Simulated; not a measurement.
# Pm: what the fields show

```cif
data_structure
_symmetry_space_group_name_H-M 'P 1'
_symmetry_Int_Tables_number 1
_cell_length_a 3.7268
_cell_length_b 3.7268
_cell_length_c 12.1598
_cell_angle_alpha 90.000
_cell_angle_beta 90.000
_cell_angle_gamma 120.000
_cell_volume 146.27
loop_
_atom_site_label
_atom_site_type_symbol
_atom_site_fract_x
_atom_site_fract_y
_atom_site_fract_z
_atom_site_occupancy
Pm1 Pm 0.00000 0.00000 0.00000 1
Pm2 Pm 0.00000 0.00000 0.50000 1
Pm3 Pm 0.33333 0.66667 0.25000 1
Pm4 Pm 0.66667 0.33333 0.75000 1
```

Space group P6₃/mmc; started from the dhcp prototype; the SCF solution may not be the lowest one; no Hubbard U on the f states.

The calculation used DFT PBE, spin-orbit coupling, plane waves, PAW.

The density is the valence pseudo-density of a PAW calculation; it isn't the true density close to the nuclei.

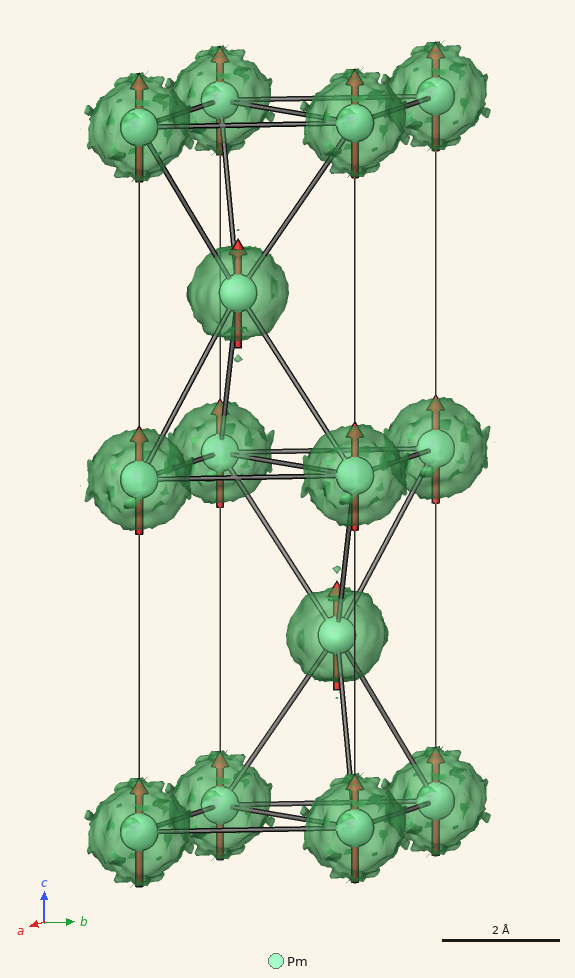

Figure 1. Isosurface of the size of the magnetisation density at 0.3 e/Å³ (green), with the spin moments of the magnetic sites as arrows; seen at an oblique angle.

Describe the magnetic structure.

Answer. Spin moments: Pm 4.4 μB. All point the same way (ferromagnetic), along [0 0 1] of the cell.

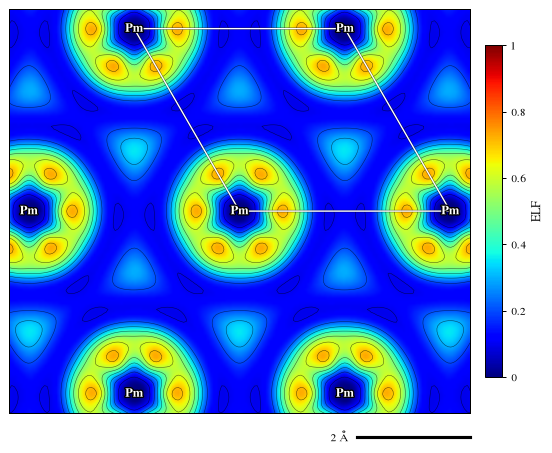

Figure 2. Electron localisation function on the (001) plane of the calculation cell.

Describe what can be read from this map.

Answer. Atoms in the plane: Pm. Pm–Pm (3.73 Å): the ELF is about 0.10 at the midpoint; no localised pair shows between them. The features right at Pm lie inside the PAW spheres, where the map follows smoothed inner orbitals and isn't to be read closely.

The PBE single point with spin-orbit coupling behind this (4 atoms in its input) needed 3.2 min of wall time on 16 threads of Intel Xeon Platinum 8488C (Sapphire Rapids), with a peak memory of 12 GiB. The command was `dft run input.yaml --threads 16 --pin off --max-ram 24576MiB --backend cpu --events-out ev --progress --plain --runs-dir out`. The host was shared with other jobs. The program was a development build.
